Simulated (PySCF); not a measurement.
Run report: C$_{2}$H$_{4}$O, NMR shielding calculation

C$_{2}$H$_{4}$O, computed with GIAO CAM-B3LYP/pcSseg-1 NMR shielding, non-relativistic, IEF-PCM chloroform (PySCF 2.14.0).

The geometry comes from this level: GFN2-xTB. Figures and captions count atoms from 1; the log counts them from 0 in places.

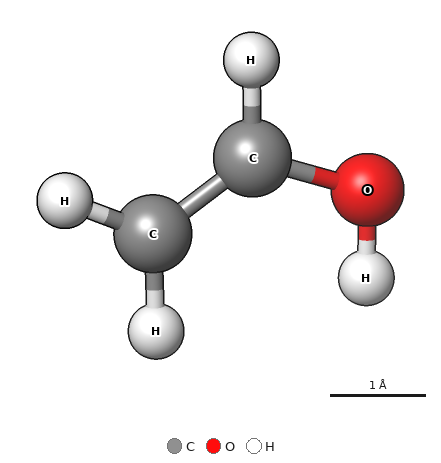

The structure as given in the input (ball-and-stick view, seen at an oblique angle).

## Key numbers

| quantity | value |
| --- | --- |
| outcome | converged |
| total energy | −153.732634 hartree |
| HOMO | −8.15 eV |
| LUMO | 2.14 eV |
| dipole moment | 1.15 D |
| isotropic shielding, C | 22.7 to 95.0 ppm |
| isotropic shielding, O | 213.3 ppm |
| isotropic shielding, H | 25.1 to 27.6 ppm |
| hardware | 1 CPU thread, shared host |
| wall time | 5.7 s |
| peak memory | 0.34 GiB |

## The input
```
{"job": {"xc": "CAM-B3LYP", "basis": "pcSseg-1", "solvent": "chloroform", "kind": "nmr", "pop": true}, "charge": 0, "multiplicity": 1}
C     -0.822023    -0.193415    -0.246221
C      0.200619     0.470669     0.263576
O      1.487119     0.052764     0.285872
H     -0.699808    -1.162819    -0.702070
H     -1.814664     0.211989    -0.222821
H      0.101015     1.442332     0.725102
H      1.551076    -0.816616    -0.130517
```

The first line tells a small driver script what to run in PySCF; the rest is the geometry in Å.

Run as:
```bash
OMP_NUM_THREADS=1 python <driver script> task.json out
```

## The program's output
```
coarse grid: 5744 points
cycle   1  E = -153.6425563714  dE =  3.647e-01  |g| = 5.510e-01  |ddm| = 2.181e+00
cycle   2  E = -153.6369263828  dE =  5.630e-03  |g| = 6.109e-01  |ddm| = 5.943e-01
cycle   3  E = -153.6974700957  dE = -6.054e-02  |g| = 5.822e-02  |ddm| = 3.175e-01
cycle   4  E = -153.6980368819  dE = -5.668e-04  |g| = 2.299e-02  |ddm| = 4.227e-02
cycle   5  E = -153.6981548718  dE = -1.180e-04  |g| = 6.502e-03  |ddm| = 1.885e-02
cycle   6  E = -153.6981641455  dE = -9.274e-06  |g| = 1.744e-03  |ddm| = 5.092e-03
final grid: 55112 points
cycle   7  E = -153.7326333753  dE = -1.406e-05  |g| = 2.034e-03  |ddm| = 7.555e-03
cycle   8  E = -153.7326333188  dE =  5.643e-08  |g| = 2.116e-03  |ddm| = 2.462e-03
cycle   9  E = -153.7326343178  dE = -9.990e-07  |g| = 3.090e-04  |ddm| = 1.359e-03
cycle  10  E = -153.7326343339  dE = -1.604e-08  |g| = 1.106e-04  |ddm| = 2.275e-04
cycle  11  E = -153.7326343365  dE = -2.604e-09  |g| = 2.209e-05  |ddm| = 8.053e-05
cycle  12  E = -153.7326343366  dE = -1.193e-10  |g| = 9.691e-06  |ddm| = 2.180e-05
```

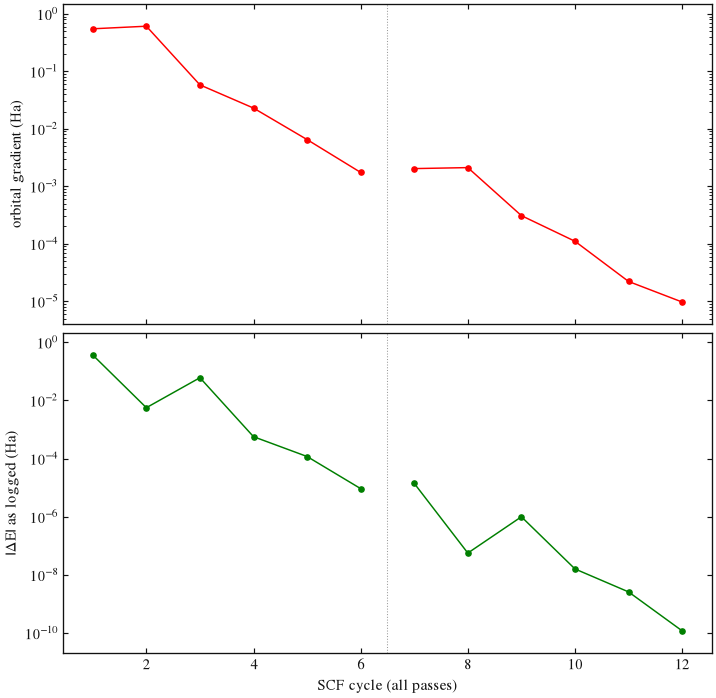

Convergence of the self-consistent field: orbital gradient and size of the energy change against the SCF cycle. The dotted line marks the change from a coarse to the final integration grid. The first 6 cycles use a coarse grid, the final grid takes over at cycle 7, and the field converges after 12 cycles in all.

```
converged SCF energy = -153.7326343366

GIAO shielding tensors (ppm)
atom      isotropic    diamagn.    paramagn.     s11        s22        s33       span
  0 C       94.979     256.867    -161.888     -5.413    132.420    157.931    163.344
  1 C       22.660     250.781    -228.120    -97.356     54.681    110.655    208.011
  2 O      213.331     390.964    -177.633    137.722    250.984    251.286    113.563
  3 H       27.371      31.884      -4.513     24.979     26.061     31.072      6.093
  4 H       27.629      30.895      -3.266     25.671     26.485     30.730      5.059
  5 H       25.102      29.739      -4.637     23.007     24.810     27.489      4.482
  6 H       26.992      32.369      -5.377     21.054     25.407     34.514     13.460
```

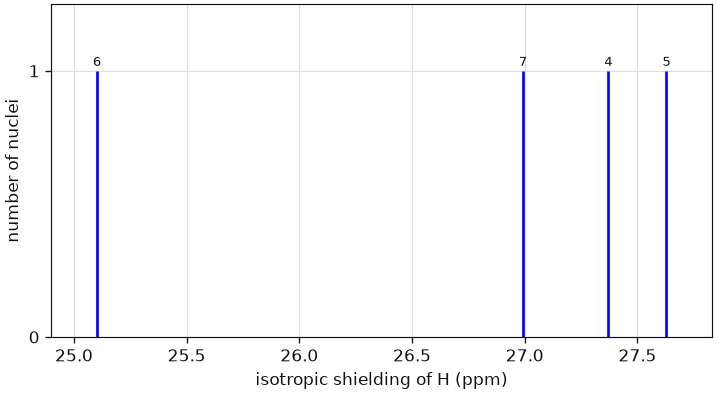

Isotropic shieldings of the hydrogen nuclei in this fixed geometry, labelled by atom number; shielding grows to the right, so chemical shift grows to the left. The least shielded is H6 (25.1 ppm), the most shielded H5 (27.6 ppm).

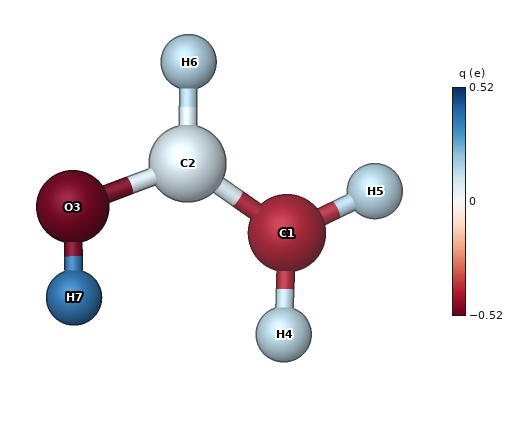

IAO charges, as the colour of each atom (ball-and-stick view, seen at a tilt; atoms are numbered from 1 in the order of the input). By element: C −0.43 to +0.09, O −0.49 and H +0.14 to +0.37 e.

Hardware: one thread of Intel Xeon Platinum 8175M. The machine was shared with other jobs.
